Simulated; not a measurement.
C$_{3}$H$_{4}$F$_{2}$: single-point calculation

C$_{3}$H$_{4}$F$_{2}$, computed with BCCD(T)/def2-SV(P), RHF.

The geometry comes from this level: PBE0-D4/def2-TZVP.

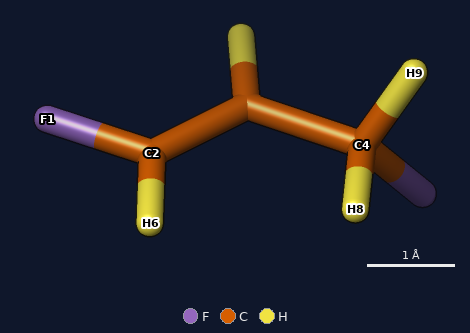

**Figure 1.** The structure (stick view, seen at an oblique angle; atoms are numbered from 1 in the order of the input). Bond lengths as drawn: C–C 1.32 to 1.48 Å, C–F 1.33 to 1.39 Å and C–H 1.08 to 1.09 Å.

Results in brief:

| quantity | value |
| --- | --- |
| outcome | converged |
| total energy | −315.302254 hartree |
| SCF energy | −314.510593 hartree |
| MP2 energy | −315.247512 hartree |
| correlation energy | −0.791661 hartree |
| (T) correction | −0.021235 hartree |
| basis functions | 78 |
| T1 diagnostic | 0.011 |
| SCF solution under orbital rotations | stable |
| HOMO of the SCF reference | −10.77 eV |
| LUMO of the SCF reference | 4.14 eV |
| hardware | 1 thread of Arm Neoverse V1, 24 GiB of memory available, shared host |
| wall time | 9 s |
| peak memory | 0.33 GiB |

Input:
```yaml
crystal:
  periodic: [false, false, false]
  atoms:
    - {symbol: F, position_ang: [-2.209900, -0.026000, 1.314000]}
    - {symbol: C, position_ang: [-1.254900, -0.268300, 0.418300]}
    - {symbol: C, position_ang: [-0.069300, 0.309000, 0.473200]}
    - {symbol: C, position_ang: [0.980100, -0.003600, -0.525800]}
    - {symbol: F, position_ang: [1.279200, 1.118700, -1.286000]}
    - {symbol: H, position_ang: [-1.566100, -0.985700, -0.334400]}
    - {symbol: H, position_ang: [0.150200, 1.024100, 1.258600]}
    - {symbol: H, position_ang: [0.654400, -0.794800, -1.207600]}
    - {symbol: H, position_ang: [1.910300, -0.315800, -0.041200]}
basis:
  gaussian:
    orbitals: def2-SV_P_.json
correlation:
  method: bccd_t
output: {orbitals: {seedname: orbitals}}
```

Run as:
```bash
dft run input.yaml --threads 1 --pin off --max-ram 2610MiB --events-out events.jsonl --progress --plain --runs-dir runs
```

Output:
```
Functional definition: HF
  name "HF"
  exchange = exact_x
  correlation = 0
823 factors; integrals over basis functions are off by at most 1.0e-3 eV
mean field evaluation 1: about -8555.7694 eV, gradient 3.1e1 eV
mean field evaluation 2: about -8555.8854 eV, gradient 3.1e1 eV
mean field evaluation 4: about -8558.2291 eV, gradient 3.5e0 eV
mean field evaluation 8: about -8558.2689 eV, gradient 2.4e-1 eV
mean field evaluation 16: about -8555.7690 eV, gradient 3.1e1 eV
mean field -8558.26922660 eV, -314.5105930743 hartree, gradient 1.8e-6 eV, S^2 0.000000; 0 other end points of the search recorded, 0 dependent functions left out
5 core orbitals not correlated: weight in the atoms' cores, before any rotation towards them, 1.000 or more for the frozen orbitals, at most 0.000 for the correlated occupied ones
reference -8558.26922660 eV, -314.5105930743 hartree; 15, 15 occupied and 58, 58 virtual orbitals, 823 factors
second order -20.05258868 eV of doubles, -0.00000000 eV of singles
cycle   1  -20.37721302 eV  change   -3.2e-1 eV  update   1.0e-1
cycle   2  -20.82428411 eV  change   -4.5e-1 eV  update   3.5e-2
cycle   3  -20.96873354 eV  change   -1.4e-1 eV  update   1.8e-2
cycle   4  -20.96601401 eV  change    2.7e-3 eV  update   4.1e-3
cycle   5  -20.96394808 eV  change    2.1e-3 eV  update   1.6e-3
cycle   6  -20.96451834 eV  change   -5.7e-4 eV  update   4.7e-4
cycle   7  -20.96446356 eV  change    5.5e-5 eV  update   1.4e-4
cycle   8  -20.96435830 eV  change    1.1e-4 eV  update   3.9e-5
cycle   9  -20.96435030 eV  change    8.0e-6 eV  update   1.4e-5
perturbative correction -0.57782976 eV, -0.0212348518 hartree
Total energy: -8579.81140665 eV, -315.3022535894 hartree
```

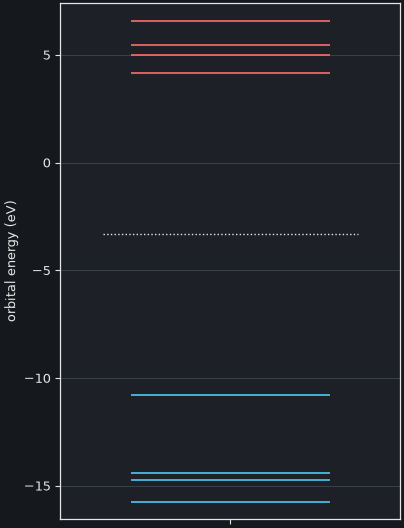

**Figure 2.** Orbital energies near the frontier (SCF reference); the dotted line parts filled from empty levels, and levels within 0.02 eV of each other stand side by side. Highest filled −10.77 eV, lowest empty 4.14 eV, 14.91 eV apart.
